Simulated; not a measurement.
# Single-point calculation, with input and output: WSO

WSO (slab, 3 atoms in the cell), computed with DFT, r2SCAN, plane waves, PAW, no spin polarisation.

The geometry comes from this level: r2SCAN. It belongs to a series of runs on one base structure; here: scf.occupations = cold 0.2.

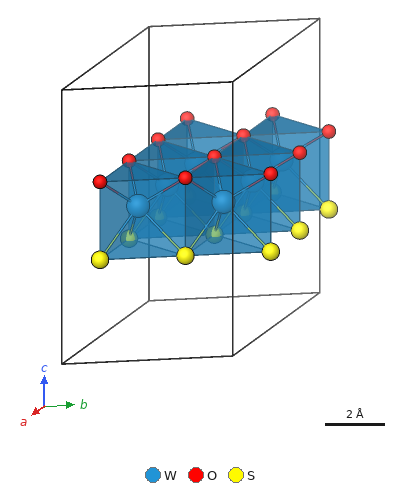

Figure 1. The input geometry (polyhedral view of the 3 × 2 repeat of the cell, with the vacuum cut short, seen slightly off an axis; polyhedra are completed across the faces of the cell). An atom can appear more than once, as a periodic image.

Input:
```yaml
crystal:
  lattice:
    - [2.9920668932, 0.0, 0.0]
    - [-1.4960334466, 2.5912059394, 0.0]
    - [0.0, 0.0, 30.2124244]
  atoms:
    - { symbol: W, position: [0.3333333333, 0.6666666667, 0.303070563] }
    - { symbol: O, position: [0.6666666667, 0.3333333333, 0.341266319] }
    - { symbol: S, position: [0.6666666667, 0.3333333333, 0.2493351929] }
  periodic: [true, true, false]
kpoints:
  mp_grid: { grid: [6, 6, 1] }
hamiltonian:
  xc: r2scan
scf:
  occupations: { method: cold, width: 0.2 }
  n_extra_bands: 4
output:
  forces: true
  stress: true
  eigenvalues: true
```

Launched with:
```bash
dft run input.yaml --threads 4 --pin off --max-ram 4608MiB --backend cpu --events-out ev --progress --plain --runs-dir out
```

Log:
```
scf.n_extra_bands = 4 over 13 filled bands (N_el = 26.0): the run solves 17 bands
Engine: dft, aarch64-unknown-linux-gnu
Pseudopotentials: kind: paw
Pseudopotential: W, paw, valence charge 14, recommended cutoff 500 eV (meta_gga), W.paw
Pseudopotential: O, paw, valence charge 6, recommended cutoff 500 eV (meta_gga), O.paw
Pseudopotential: S, paw, valence charge 6, recommended cutoff 500 eV (meta_gga), S.paw
Functional definition: r2SCAN
  parameter k0 = 0.174
  parameter k1 = 0.065
  parameter a1 = 4.9479
  exchange = r2scan_x(k0 = k0, k1 = k1, a1 = a1)
  correlation = r2scan_c
Crystal: 3 atoms, lattice volume = 234.239 Å³
Basis set: ecut = 500 eV, 6063 PW (Γ), exchange–correlation on 96×96×900 points (64 copies of the dense FFT grid, shifted against one another)
Bands: 17, of which v1, the nominal top of the filled ones, is band 13 counted from 1 (12 counted from 0)
Symmetry: 6 space group operations
Space group: P3m1 (ITA 156), of the structure as read, at distance tolerance 6.2e-5 Å
k-points: 7 of 36 (time reversal used)
Non-local potential: W, projectors of the file, l = 0: 3, l = 1: 2, l = 2: 2, l = 3: 1
Non-local potential: O, projectors of the file, l = 0: 2, l = 1: 2, l = 2: 1
Non-local potential: S, projectors of the file, l = 0: 2, l = 1: 2, l = 2: 2
PAW form: soft (Blöchl's): semilocal exchange-correlation on the pseudo side does not see the compensation charge
PAW frozen core: W, regenerated for the run's functional (the file was generated under x = pbe(κ = 0.804, μ = 0.2195149727645171), c = pbe(β = 0.06672455060314922))
PAW frozen core: O, regenerated for the run's functional (the file was generated under x = pbe(κ = 0.804, μ = 0.2195149727645171), c = pbe(β = 0.06672455060314922))
PAW frozen core: S, regenerated for the run's functional (the file was generated under x = pbe(κ = 0.804, μ = 0.2195149727645171), c = pbe(β = 0.06672455060314922))
PAW one-centre angular grid: W, 590 points (default); XC on 160 Gauss nodes
PAW one-centre angular grid: O, 302 points (default); XC on 160 Gauss nodes
PAW one-centre angular grid: S, 302 points (default); XC on 160 Gauss nodes
Initial density: superposition of atomic densities (neutral atoms: chi_scale 0, normalization atom), corrected by the library's trained network
Initial wavefunctions: pseudopotential atomic-orbital guess
Functional: x = r2scan, c = r2scan; τ floored in thin density (d = 2e-4 eV/Å³)
SCF iter   1: F=—  HF=-11873.055725 eV  |F-HF|=—  |Δ(HF+E_count)|=         —  Δρ=4.67e-3  dr2=3.80e-2  dr2_τ=1.38e-1  ethr=1.77e-3  ⟨swp⟩=13.6  Hψ=1170  notcnv=0
preconditioner: auto → Resta (q_TF=auto, 1.891 Å⁻¹)  ε∞=1.9  [insulator: Δε(μ)=1.649 eV  Ē_g=10.728 eV  σ=0.200 eV  W_gap=1.00  n_scr=18 (ndim 8)  ℏωp=10.3 eV  f_vac=0.794  D(μ)=-0.00/eV (n_scr^D=0)  ε∞_Penn≈1.9  vacuum switching on, ρ_ref=8.3e-3 e/Å³]
SCF iter   2: F=—  HF=-11873.145062 eV  |F-HF|=—  |Δ(HF+E_count)|=   8.93e-2  S|Δr|=   3.37e-8  Δρ=2.98e-3  dr2=1.99e-2  dr2_τ=1.25e-3  ethr=1.46e-4  ⟨swp⟩=3.1  Hψ=335  notcnv=0
SCF iter   3: F=—  HF=-11873.151461 eV  |F-HF|=—  |Δ(HF+E_count)|=   6.40e-3  S|Δr|=   5.42e-8  Δρ=2.08e-3  dr2=2.58e-2  dr2_τ=1.90e-3  ethr=7.65e-5  ⟨swp⟩=3.1  Hψ=235  notcnv=0
SCF iter   4: F=—  HF=-11873.150534 eV  |F-HF|=—  |Δ(HF+E_count)|=   9.27e-4  S|Δr|=   1.62e-8  Δρ=9.83e-4  dr2=3.60e-3  dr2_τ=2.06e-4  ethr=7.65e-5  ⟨swp⟩=2.6  Hψ=171  notcnv=0
SCF iter   5: F=—  HF=-11873.150623 eV  |F-HF|=—  |Δ(HF+E_count)|=   8.95e-5  S|Δr|=   1.64e-8  Δρ=3.62e-4  dr2=2.86e-4  dr2_τ=3.85e-5  ethr=1.39e-5  ⟨swp⟩=3.6  Hψ=223  notcnv=0
SCF iter   6: F=—  HF=-11873.150795 eV  |F-HF|=—  |Δ(HF+E_count)|=   1.72e-4  S|Δr|=   1.53e-9  Δρ=1.43e-4  dr2=4.19e-5  dr2_τ=2.17e-6  ethr=1.10e-6  ⟨swp⟩=3.1  Hψ=278  notcnv=0
SCF iter   7: F=—  HF=-11873.150723 eV  |F-HF|=—  |Δ(HF+E_count)|=   7.21e-5  S|Δr|=   1.74e-9  Δρ=2.13e-5  dr2=1.22e-6  dr2_τ=5.58e-7  ethr=1.61e-7  ⟨swp⟩=3.7  Hψ=288  notcnv=0
SCF iter   8: F=—  HF=-11873.150724 eV  |F-HF|=—  |Δ(HF+E_count)|=   1.57e-6  S|Δr|=  1.29e-10  Δρ=6.94e-6  dr2=1.29e-7  dr2_τ=6.96e-9  ethr=4.67e-9  ⟨swp⟩=4.1  Hψ=296  notcnv=0
SCF iter   9: F=-11873.150725 eV  HF=-11873.150725 eV  |F-HF|=1.64e-8  |Δ(HF+E_count)|=   2.77e-7  S|Δr|=  9.37e-11  Δρ=1.96e-6  dr2=1.13e-8  dr2_τ=9.05e-10  ethr=3.85e-10  ⟨swp⟩=13.7  Hψ=887  notcnv=0
SCF 1 converged in 9 iterations: F = -11873.150725 eV  dr2 = 1.13e-8
  greatest PAW one-centre occupation: 0.999 electrons in one spin orbital (limit 2), on the W atom at site 0 (counted from 0), in its partial waves of l = 0
```

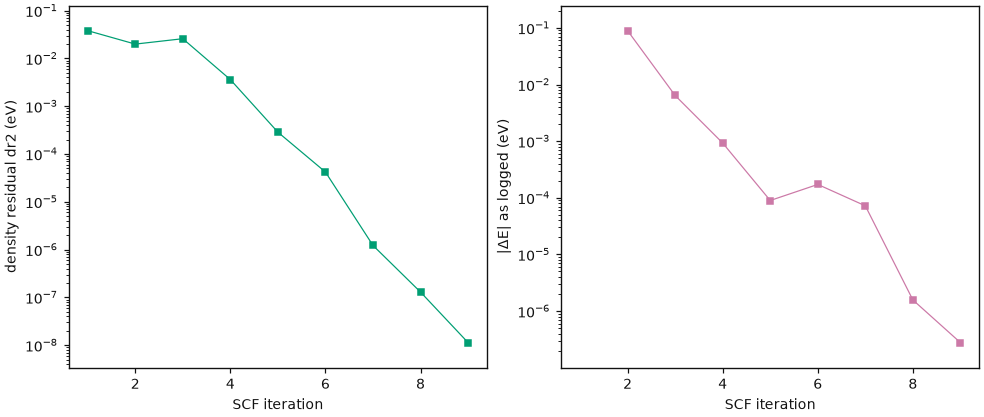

Figure 2. Convergence of the self-consistent field: density residual dr2 and size of the energy change against the SCF iteration. The residual falls almost steadily, with no more than small rises.

```
SCF converged after 9 iterations
Stability not checked: this state was not tested for a lower state beside it, because cold or Methfessel-Paxton smearing, or corrected tetrahedra, fill the levels in a way that the test cannot read (fill_not_monotonic; see scf.lower_state_search)
Free energy (F): -11873.150725 eV
F+E_penalty+E_count: -11873.150725 eV  (lagrangian_ev)
Harris-Foulkes:  -11873.150725 eV  (|F-HF|=1.64e-8)
Internal energy: -11873.150725 eV  (E = F + TS)
E sigma→0 (E₀):  -11873.150725 eV
Fermi energy:    -4.829386 eV
Step filling:    the computed levels leave a gap of 1.6577 eV = 8.3 smearing widths at the electron count; against every level under it full and every level over it empty, smearing changes F+E_penalty+E_count by +1.98e-9 meV and its σ→0 estimate by -1.02e-7 meV
--- Per-component energies (eV) ---
  E_band       = -679.747614
  E_kinetic    = 735.493614
  E_local      = -51131.504030  (includes V_loc(G=0)·N_el)
  E_nonlocal   = 76.106999
  E_hartree    = 25125.366178
  E_xc         = -414.621031
  E_vxc        = -460.861755  (∫ρ·V_xc dr)
  E_paw        = -9362.055436  (= ΣΔE_a)
  E_vpaw       = -174.557475  (= ΣTr[D̂ρ^β])
  E_aug_tail   = 0.000984  (compensation charges beyond the density's cutoff)
  E_vtau       = 24.850277  (kinetic-family band-sum trace: ∫τ·v_τ [+ j·A + Jᵃ·Aᵃ] dr)
  E_vnet       = -0.000005  (what level offsets or electrons beyond the count give E_band)
  E_ewald      = 23098.791654
  E_core_change = -0.729656  (= ΣΔE_core)
  E_smearing   = 0.000000  (= −TS)
  E_closure    = 0.000000  (closes the sum)
  E_count      = 0.000000  (occupations off the electron count; not in F)
  Σ components = -11873.150725   (vs F -11873.150725, Δ=0.00e0)
--- Forces (eV/Å), atoms counted from 1 ---
  atom   1  W     -0.00000000     0.00000000     0.00884613
  atom   2  O     -0.00000000     0.00000000    -0.00966641
  atom   3  S      0.00000000    -0.00000000     0.00090761
  max |Σ_I F_I| component: 8.73e-5 eV/Å
--- 2D stress c σ (N/m, compression-positive) ---
       -0.014715      -0.000000      -0.000000
       -0.000000      -0.014715       0.000000
        0.000000       0.000000       0.000000
  P = ½ c Tr σ = -0.0147 N/m
--- Band table (eV; the first three rows and the last of 7) ---
  k-point 0: bands = ["-82.6001", "-46.2943", "-45.9128", "-45.9128", "-26.5287", "-21.6832", "-13.5711", "-11.3029", "-11.3029", "-9.4927", "-8.1811", "-8.1811", "-5.7867", "-3.2056", "-3.2056", "-2.6690", "-2.6690"]
  k-point 1: bands = ["-82.5892", "-46.2606", "-46.0872", "-45.9509", "-26.3480", "-21.3542", "-13.0602", "-11.8856", "-11.0867", "-9.8567", "-8.7491", "-8.5080", "-6.3975", "-3.5159", "-3.2727", "-2.8779", "-2.0408"]
  k-point 2: bands = ["-82.5673", "-46.4246", "-46.1904", "-46.0263", "-26.0688", "-20.4584", "-13.1643", "-11.8844", "-11.2407", "-11.0688", "-8.9605", "-8.4951", "-7.4127", "-3.4678", "-3.0872", "-2.1275", "-1.0744"]
  k-point 6: bands = ["-82.5508", "-46.4244", "-46.3368", "-46.1386", "-25.8936", "-19.4446", "-13.2194", "-12.3020", "-11.4220", "-11.1076", "-10.2409", "-9.2010", "-6.8064", "-4.1291", "-2.3854", "-1.4683", "-0.6250"]
```

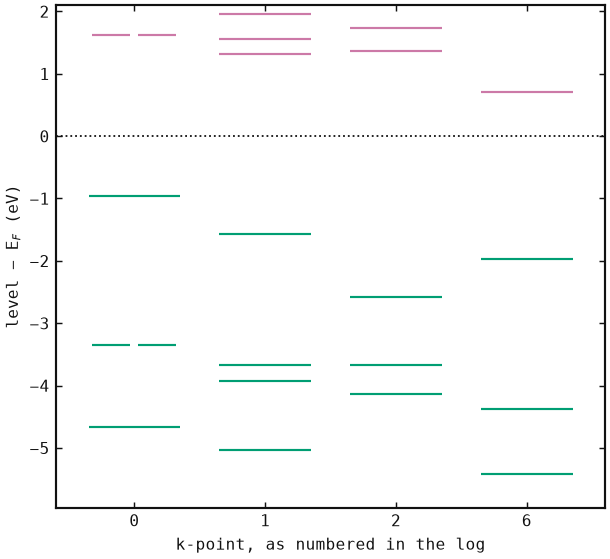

Figure 3. Kohn–Sham levels near the Fermi level (dotted) at the few k-points that the log prints; levels within 0.02 eV of each other stand side by side. Among these points the highest filled and lowest empty levels are 1.66 eV apart, which is the gap on the mesh.

Key numbers:

```csv
quantity,value
outcome,converged
electrons treated,26
free energy,−11873.1507 eV
Fermi energy,−4.829 eV
gap on the k-point mesh,1.66 eV
largest force (length of the vector),0.010 eV/Å
hardware,"4 threads of Arm Neoverse V2, 112 GiB of memory available, shared host"
wall time,3.3 s (CPU time 12 s)
peak memory,0.91 GiB
```

Settings noted for this run: scf.occupations = cold 0.2. Spin–orbit coupling is left out, which matters for W.
